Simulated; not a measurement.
# Simulated STM of W(100)-(3x1)-O, bridge site, part 2 of 3

Aim: Tersoff-Hamann images and vacuum spectra of W(100)-(3x1)-O, bridge site.

Plane-wave DFT, PBE, built-in PAW (the session's first sound run).

So far, work function, upper face (eV): step 2 (relaxation) 4.56.

### Step 3. Images and spectra

This step: plane-wave DFT, PBE, built-in PAW; Tersoff-Hamann images.

In the Tersoff-Hamann model the current follows the density of the states between the Fermi level and the bias, at the tip's place. That density is a faint tail, so the mesh is dense, empty bands are added and converged tightly, and narrow windows give the spectrum.

Contents of input.yaml:

```yaml
crystal:
  lattice:
    - [9.48, 0.0, 0.0]
    - [0.0, 3.16, 0.0]
    - [0.0, 0.0, 25.0258534521]
  atoms:
    - { symbol: W, position: [1.7e-09, 0.0, 0.3396487563] }
    - { symbol: W, position: [0.3333333317, 0.0, 0.3396487563] }
    - { symbol: W, position: [0.6666666667, 0.0, 0.3396487563] }
    - { symbol: W, position: [0.1666666667, 0.5, 0.4027834663] }
    - { symbol: W, position: [0.5000000017, 0.5, 0.4027834663] }
    - { symbol: W, position: [0.8333333317, 0.5, 0.4027834663] }
    - { symbol: W, position: [-0.0022311766, 0.0, 0.4657677263] }
    - { symbol: W, position: [0.33556451, 0.0, 0.4657677263] }
    - { symbol: W, position: [0.6666666667, 0.0, 0.4662047885] }
    - { symbol: W, position: [0.1666666667, 0.5, 0.5279675639] }
    - { symbol: W, position: [0.4999426671, 0.5, 0.5321857664] }
    - { symbol: W, position: [0.8333906663, 0.5, 0.5321857664] }
    - { symbol: W, position: [0.0155234212, 0.0, 0.592543767] }
    - { symbol: W, position: [0.3178099121, 0.0, 0.592543767] }
    - { symbol: W, position: [0.6666666667, 0.0, 0.5882285788] }
    - { symbol: O, position: [0.1666666667, 0.0, 0.644535767] }
kpoints:
  mp_grid: { grid: [8, 20, 1] }
hamiltonian:
  xc: pbe
scf:
  occupations: { method: fermi_dirac, width: 0.05 }
  convergence: { dr2_threshold: 1.0e-09 }
  n_extra_bands: 31
efield:
  axis: 3
  dipole_correction: true
  ramp_position: 0.97
  ramp_width: 0.06
output:
  band_densities:
    - { e_range: [-0.3, 0] }
    - { e_range: [-1.0, 0] }
    - { e_range: [-2.0, 0] }
    - { e_range: [0, 0.3] }
    - { e_range: [0, 1.0] }
    - { e_range: [0, 2.0] }
    - { e_range: [-2.0, -1.8] }
    - { e_range: [-1.8, -1.6] }
    - { e_range: [-1.6, -1.4] }
    - { e_range: [-1.4, -1.2] }
    - { e_range: [-1.2, -1.0] }
    - { e_range: [-1.0, -0.8] }
    - { e_range: [-0.8, -0.6] }
    - { e_range: [-0.6, -0.4] }
    - { e_range: [-0.4, -0.2] }
    - { e_range: [-0.2, 0.0] }
    - { e_range: [0.0, 0.2] }
    - { e_range: [0.2, 0.4] }
    - { e_range: [0.4, 0.6] }
    - { e_range: [0.6, 0.8] }
    - { e_range: [0.8, 1.0] }
    - { e_range: [1.0, 1.2] }
    - { e_range: [1.2, 1.4] }
    - { e_range: [1.4, 1.6] }
    - { e_range: [1.6, 1.8] }
    - { e_range: [1.8, 2.0] }
  band_residual_tolerance: 0.0001
  dos: { projected: true, e_range: [-5, 4] }
  write_potential: true
  write_density: true
  volumetric_format: npy
```

Launch:

```bash
dft run input.yaml --threads 4 --pin off --max-ram 6144MiB --backend cpu --events-out ev --progress --plain --runs-dir out
```

Numbers of over 12 decimals in the logs are rounded to 6 here.

What it wrote:

```text
[...]
Crystal: 16 atoms, lattice volume = 749.694 Å³
Basis set: ecut = 420 eV, 14703 PW (Γ)
Bands: 139, of which v1, the nominal top of the filled ones, is band 108 counted from 1 (107 counted from 0)
Symmetry: 4 space group operations
[...]
k-points: 55 of 160
[...]
SCF iter   1: F=—  HF=-156326.340646 eV  |F-HF|=—  |Δ(HF+E_count)|=         —  Δρ=6.92e-3  dr2=2.01e0  ethr=1.77e-3  p=-0.070 e·Å  D=-1.70e-2 V/Å  ΔV_dip=0.42 eV  dr2_dipole=4.63e-1  V_vac-E_F(+/−)=4.77/4.35 eV  ⟨swp⟩=9.7  Hψ=36825  notcnv=0  defer=332
[...]
SCF iter  12: F=-156326.236812 eV  HF=-156326.236812 eV  |F-HF|=1.75e-10  |Δ(HF+E_count)|=  4.95e-10  Δρ=7.93e-8  dr2=1.34e-10  ethr=1.00e-12  p=-0.047 e·Å  D=-1.14e-2 V/Å  ΔV_dip=0.29 eV  dr2_dipole=4.39e-12  V_vac-E_F(+/−)=4.54/4.25 eV  ⟨swp⟩=18.3  Hψ=28994  notcnv=0
SCF 1 converged in 12 iterations: F = -156326.236812 eV  dr2 = 1.34e-10
[...]
NSCF: frozen V_eff on 20 k-points
efield: sawtooth ramp at fractional position 0.9700 (kept from the solve that this one continues, or follows in the run), width 0.0600; the density the first Hamiltonian is built on has a dipole p = -0.047 e·Å; the dipole correction subtracts the counter field D = -1.14e-2 V/Å, which shifts the + side's vacuum level by +0.29 eV against the − side's; the planar-averaged density in the ramp window peaks in size at 1.5e-6 e/Å³
WARN: The input density's exchange-correlation potential varies sharply where the density is thin. Do not read a vacuum level from v_tot or v_xc, or from such a field of the output density. On a cell that repeats whose density bears no net charge and no dipole along the vacuum's axis use v_es (v_loc + v_h of the components); under efield.dipole_correction with no amplitude use v_es + v_field, which holds any external [...]
SCF converged after 12 iterations
Free energy (F): -156326.236812 eV
[...]
Internal energy: -156326.096010 eV  (E = F + TS)
E sigma→0 (E₀):  -156326.166411 eV
Entropy (-TS):   -0.140802 eV (-8.800 meV/atom)
Fermi energy:    4.364512 eV
Dipole field:    D = -0.011398 V/Å  (p = -0.047224 e·Å, saw-weighted, corrected)
Work function:   Φ+ = 4.5359 eV   Φ− = 4.2507 eV
[...]
--- Band table (eV; the first three rows and the last of 55) ---
  k-point 0: bands = [... 104 lower, 3.8111, 3.8136, 4.0637, 4.1090, 4.4588, 4.4744, 4.5531, 4.5593, ... 27 higher]
  k-point 1: bands = [... 104 lower, 3.8035, 3.8811, 4.0447, 4.1521, 4.2318, 4.3808, 4.6031, 4.6076, ... 27 higher]
  k-point 2: bands = [... 104 lower, 3.8181, 3.9121, 4.0453, 4.0539, 4.2973, 4.3282, 4.3856, 4.5109, ... 27 higher]
  k-point 54: bands = [... 104 lower, 4.1665, 4.4800, 4.5711, 4.6723, 4.7405, 4.7971, 5.4459, 5.6630, ... 27 higher]
--- Band densities, each state counted as filled ---
  window                                       electrons  max residual (eV)  cut levels
  e_range: [-0.3, 0]                            4.650000             3.8e-6           0
  e_range: [-1, 0]                             13.587500             3.8e-6           0
  e_range: [-2, 0]                             29.562500             3.8e-6           0
  e_range: [0, 0.3]                             4.675000             2.0e-5           0
  e_range: [0, 1]                              13.887500             4.5e-5           0
  e_range: [0, 2]                              32.800000             5.0e-5           0
  e_range: [-2, -1.8]                           3.425000             2.3e-6           0
  e_range: [-1.8, -1.6]                         3.325000             2.3e-6           0
  e_range: [-1.6, -1.4]                         3.450000             2.4e-6           0
  e_range: [-1.4, -1.2]                         3.050000             2.3e-6           0
  e_range: [-1.2, -1]                           2.725000             2.3e-6           0
  e_range: [-1, -0.8]                           1.925000             2.5e-6           0
  e_range: [-0.8, -0.6]                         2.075000             2.5e-6           0
  e_range: [-0.6, -0.4]                         3.212500             2.4e-6           0
  e_range: [-0.4, -0.2]                         3.037500             2.5e-6           0
  e_range: [-0.2, 0]                            3.337500             3.8e-6           0
  e_range: [0, 0.2]                             3.250000             1.8e-5           0
  e_range: [0.2, 0.4]                           3.150000             2.0e-5           0
  e_range: [0.4, 0.6]                           2.287500             4.2e-5           0
  e_range: [0.6, 0.8]                           2.137500             4.2e-5           0
  e_range: [0.8, 1]                             3.062500             4.5e-5           0
  e_range: [1, 1.2]                             2.750000             4.4e-5           0
  e_range: [1.2, 1.4]                           4.012500             5.0e-5           0
  e_range: [1.4, 1.6]                           4.600000             3.3e-5           0
  e_range: [1.6, 1.8]                           4.012500             3.0e-5           0
  e_range: [1.8, 2]                             3.537500             3.1e-5           0
```

The job ended after 5.8 min (4 threads of Arm Neoverse V2, shared host; peak memory 4.7 GiB).

This step gave:

| Quantity | Value |
| --- | --- |
| energy at zero smearing | -156326.1664 eV |
| work function, upper face | 4.536 eV |
| dipole along the normal | -0.04722 e·Å |
| decay constant at -0.3 V | 1.182 Å⁻¹ |
| decay constant at -1 V | 1.193 Å⁻¹ |
| decay constant at -2 V | 1.217 Å⁻¹ |
| decay constant at +0.3 V | 1.130 Å⁻¹ |
| decay constant at +1 V | 1.099 Å⁻¹ |
| decay constant at +2 V | 1.055 Å⁻¹ |
| step between the vacuum levels | 0.2853 eV |

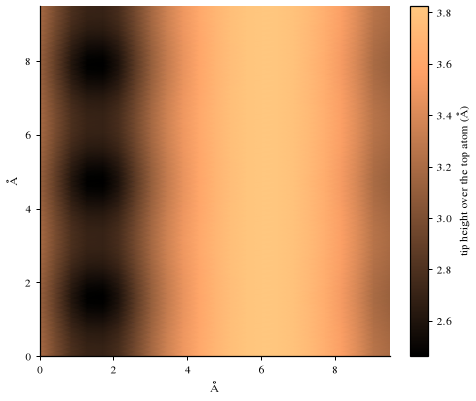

Tip height over the top atom over a1 and a2. Constant current at the density 5.830e-06 e/Å^3, sample bias +0.3 V. The cell is repeated, with its origin at the lower left corner.

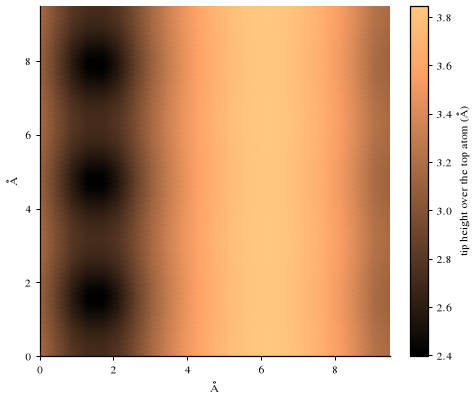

Tip height over the top atom over a1 and a2. Constant current at the density 1.915e-05 e/Å^3, sample bias +1 V. The cell is repeated, with its origin at the lower left corner.

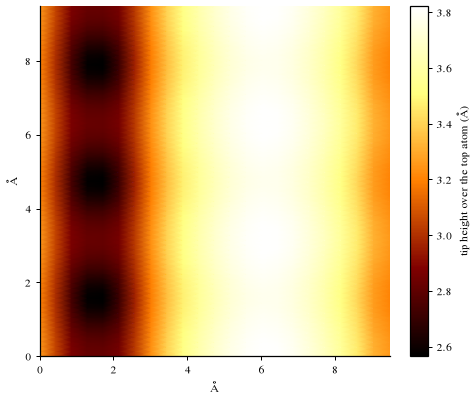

Tip height over the top atom over a1 and a2. Constant current at the density 4.713e-05 e/Å^3, sample bias +2 V. The cell is repeated, with its origin at the lower left corner.

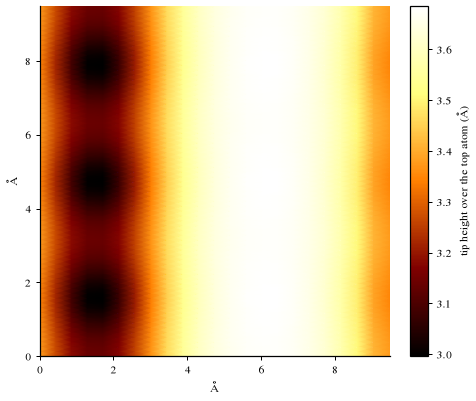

Tip height over the top atom over a1 and a2. Constant current at the density 7.556e-06 e/Å^3, sample bias -2 V. The cell is repeated, with its origin at the lower left corner.

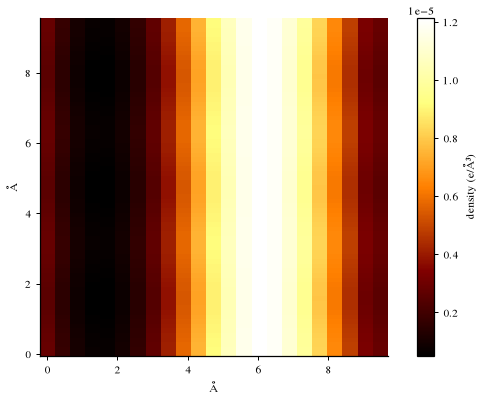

Density over a1 and a2. Constant height 3.5 Å over the top atom, sample bias +0.3 V. The cell is repeated, with its origin at the lower left corner.

The local density of states 4 A over the top atom by energy, zero at the Fermi level; values in e/(Å³ eV):

```csv
energy (eV),mean over the cell,over O (atom 16),over W (atom 13)
-1.90,1.5e-7,1.7e-7,1.2e-7
-1.70,3.0e-7,2.1e-7,2.0e-7
-1.50,4.1e-7,3.3e-7,3.1e-7
-1.30,2.9e-7,2.3e-7,2.4e-7
-1.10,3.7e-7,2.9e-7,3.4e-7
-0.90,4.7e-7,1.7e-7,4.0e-7
-0.70,2.1e-6,1.0e-7,1.3e-6
-0.50,1.4e-6,3.8e-7,1.2e-6
-0.30,2.8e-6,5.1e-7,1.8e-6
-0.10,2.9e-6,9.5e-7,2.1e-6
0.10,6.3e-6,6.7e-7,3.0e-6
0.30,7.3e-6,1.2e-6,3.5e-6
0.50,6.1e-6,6.5e-7,2.9e-6
0.70,3.6e-6,6.2e-7,2.2e-6
0.90,8.6e-6,1.1e-6,3.7e-6
1.10,1.1e-5,1.1e-6,3.7e-6
1.30,1.1e-5,2.2e-6,5.5e-6
1.50,1.2e-5,3.1e-6,8.3e-6
1.70,7.3e-6,2.6e-6,6.5e-6
1.90,9.5e-6,4.4e-6,9.8e-6
```

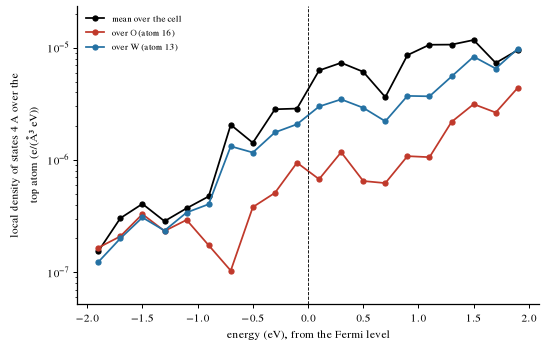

Local density of states 4 A over the top atom, plotted against energy.

States from 0 to 1 eV. Planar mean of the window's density against height over the top atom:

```csv
height over the top atom (Å),planar mean of the window's density (e/Å³)
1.50,0.00138
1.75,8.2e-4
2.00,4.8e-4
2.25,2.8e-4
2.50,1.7e-4
2.75,9.8e-5
3.00,5.7e-5
3.25,3.3e-5
3.50,1.9e-5
3.75,1.1e-5
4.00,6.4e-6
4.25,3.7e-6
4.50,2.1e-6
4.75,1.2e-6
5.00,7.1e-7
5.25,4.1e-7
5.50,2.4e-7
5.75,1.4e-7
6.00,7.9e-8
6.25,4.5e-8
6.50,2.6e-8
6.75,1.5e-8
7.00,8.9e-9
```

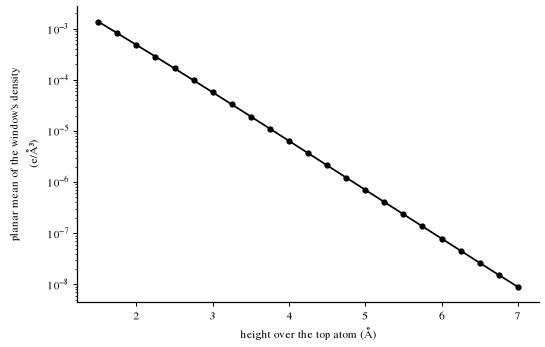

Planar mean of the window's density, plotted against height over the top atom.

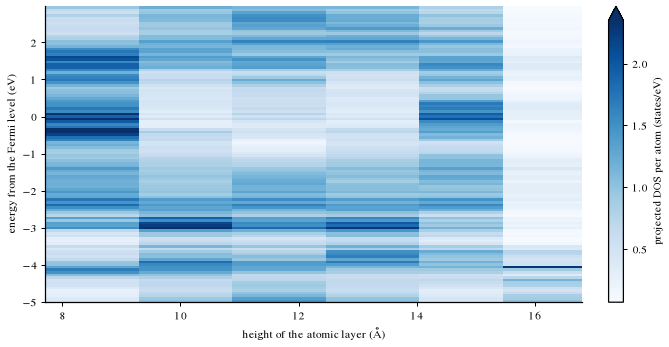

Projected DOS per atom over height of the atomic layer and energy from the Fermi level. Layers: W3 W3 W3 W3 W3 O from below.

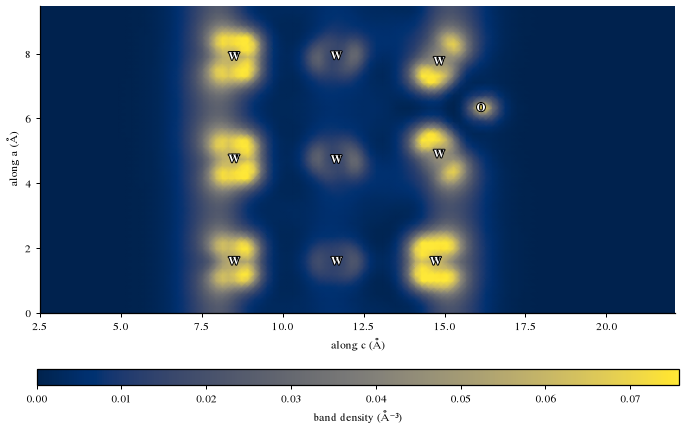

Band density in the ca plane at fractional y = 0.000, with atoms of W and O within 0.2 Å of it. The map starts off the cell's origin, so that atoms lie inside it. The far vacuum is left out of the map.

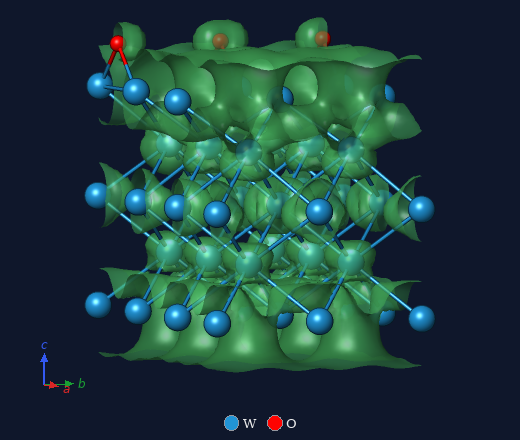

Surface of band density = 0.013 Å⁻³, which holds about 70 % of the integral of its size. 1×2×1 cells are drawn.

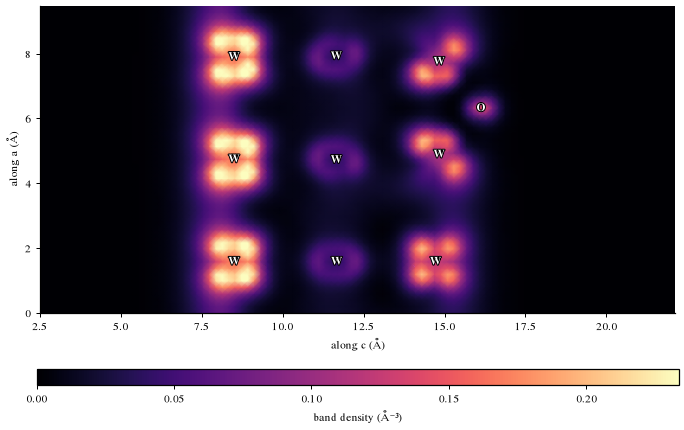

Band density in the ca plane at fractional y = 0.000, with atoms of W and O within 0.2 Å of it. The map starts off the cell's origin, so that atoms lie inside it. The far vacuum is left out of the map.

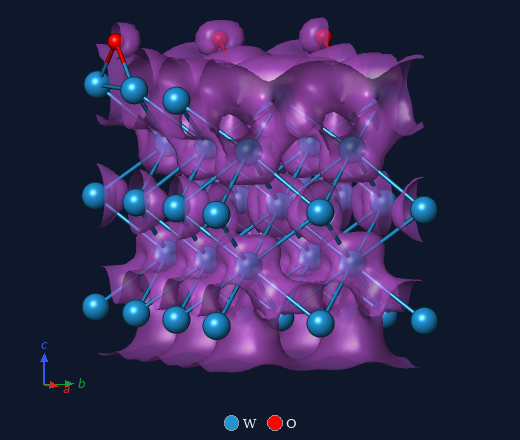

Surface of band density = 0.039 Å⁻³, which holds about 70 % of the integral of its size. 1×2×1 cells are drawn.

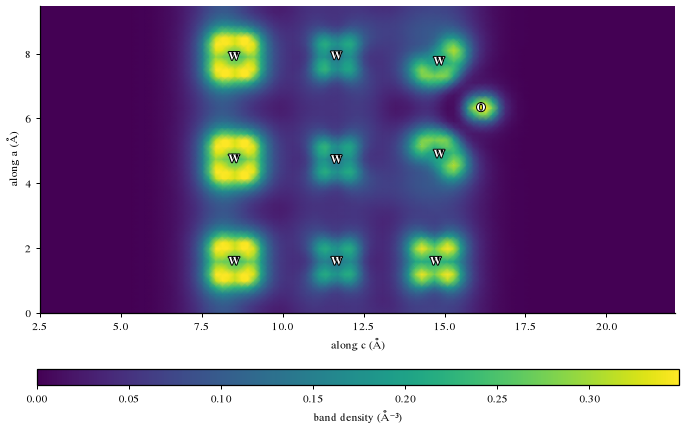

Band density in the ca plane at fractional y = 0.000, with atoms of W and O within 0.2 Å of it. The map starts off the cell's origin, so that atoms lie inside it. The far vacuum is left out of the map.

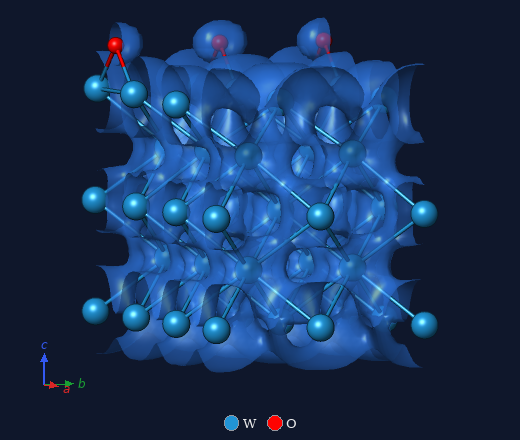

Surface of band density = 0.083 Å⁻³, which holds about 70 % of the integral of its size. 1×2×1 cells are drawn.

By hand: a state at energy E under a flat barrier decays with κ = 0.512 √(barrier in eV) Å⁻¹. For the window at +0.3 V the mean barrier is 4.54 − (+0.15) = 4.39 eV, so κ = 1.07 Å⁻¹ for states at the zone centre; the fit gives 1.13 Å⁻¹. It is larger, as for states with momentum along the surface, which decay faster.

Over the biases and setpoints the corrugation runs from 0.70 to 1.5 Å.

(Continued in part 3 of 3.)

[Logs are printed without paths, hosts, clocks, repeated set-up lines and the standing remarks that a program may print on its own settings, such as how far it seeks lower states.]

[Hosts, paths, dates, database ids (printed as entryN), source tags and the programs' standing remarks are cut or masked in the printed files.]
